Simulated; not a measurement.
System: a slab cut from AcSe (slab content Ac₄Se₄), space group Fm-3m (No. 225) (cell built by us, not taken from a database).

Starting cell:
```xyz
2
Lattice="0.0000 3.1577 3.1577 3.1577 0.0000 3.1577 3.1577 3.1577 0.0000" Properties=species:S:1:pos:R:3 pbc="T T T"
Ac    3.1577    3.1577    3.1577
Se    0.0000    0.0000    0.0000
```

One of the inputs:
```
crystal:
  lattice:
    - [4.4656059352, 0.0, 0.0]
    - [0.0, 4.4656059352, 0.0]
    - [0.0, 0.0, 24.4729807167]
  atoms:
    - { symbol: Ac, position: [0.0, 0.0, 0.3064604221] }
    - { symbol: Se, position: [0.5, 0.5, 0.3064604221] }
    - { symbol: Ac, position: [0.5, 0.5, 0.4354868074] }
    - { symbol: Se, position: [0.0, 0.0, 0.4354868074] }
    - { symbol: Ac, position: [0.0, 0.0, 0.5645131926] }
    - { symbol: Se, position: [0.5, 0.5, 0.5645131926] }
    - { symbol: Ac, position: [0.5, 0.5, 0.6935395779] }
    - { symbol: Se, position: [0.0, 0.0, 0.6935395779] }
basis:
  ecutwfc: 600
  ecutrho_ratio: 5
kpoints:
  mp_grid: { grid: [8, 8, 1] }
hamiltonian:
  xc: pbe
scf:
  occupations: { method: gaussian, width: 0.1 }
output:
  forces: true
  eigenvalues: true
  write_density: true
  write_potential: true
  elf: true
  volumetric_format: npy
relax:
  adjacent_minimum: "off"
  f_tol: 0.02
  max_steps: 60
efield:
  axis: 3
  dipole_correction: true
  ramp_width: 0.04
```

Run as:
```bash
dft run input.yaml --threads 2 --pin off --max-ram 5632MiB --backend cpu --events-out ev --progress --plain --runs-dir out
```

How it was computed, with an electronic-structure code: spacing and rumpling of the atomic planes of a slab cut from the relaxed bulk cell along the Miller plane (conventional indices), bottom to top, after all atoms relax, plane waves with PAW datasets, Γ-centred k mesh. Level: PBE, no spin polarisation.

| setting | value |
| --- | --- |
| space group in which the indices count | 225 |
| Miller index h | 1 |
| Miller index k | 0 |
| Miller index l | 0 |
| top plane | AcSe |
| bottom plane | AcSe |
| planes | 4 |
| surface cell | (1, 1) |
| slab thickness as cut | 9.47 Å |
| vacuum | 15 Å |
| surface area | 19.94 Å² |
| surface a | 4.466 Å |
| surface b | 4.466 Å |
| surface angle | 90 ° |
| slab atoms | 8 |
| wave cutoff | 600 eV |
| k mesh | 8×8×1 |
| occupations | Gaussian |
| smearing width | 0.1 eV |
| boundary | dipole corrected |

What does the calculation give for the spacing change of each pair of planes? The cases: 1–2; 2–3; 3–4.

1–2 gives −0.003 Å, 3–4 −0.003 Å and 2–3 0.002 Å.

| pair of planes | spacing change (Å) | spacing to next (Å) |
| --- | --- | --- |
| 1–2 | −0.003 | 3.155 |
| 2–3 | 0.002 | 3.160 |
| 3–4 | −0.003 | 3.155 |

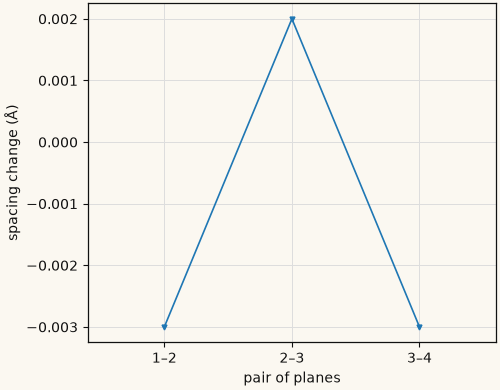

Limits of the calculation: electrons spill into the vacuum; f shell without a Hubbard U; k mesh lowers the symmetry in the bulk run; no spin polarisation, a magnetic state may lie lower; no spin-orbit coupling, which matters for these elements; xc potential rough in thin density.

Wall time of the runs: PBE single point (3 runs, 2 to 8 atoms), 7.1 s to 1.9 min each; PBE relaxation (8 atoms), 7.9 min. They ran on 2 threads of Arm Neoverse V1. Each time covers all that its run computed. The hosts were shared with other jobs. The program was a development build.
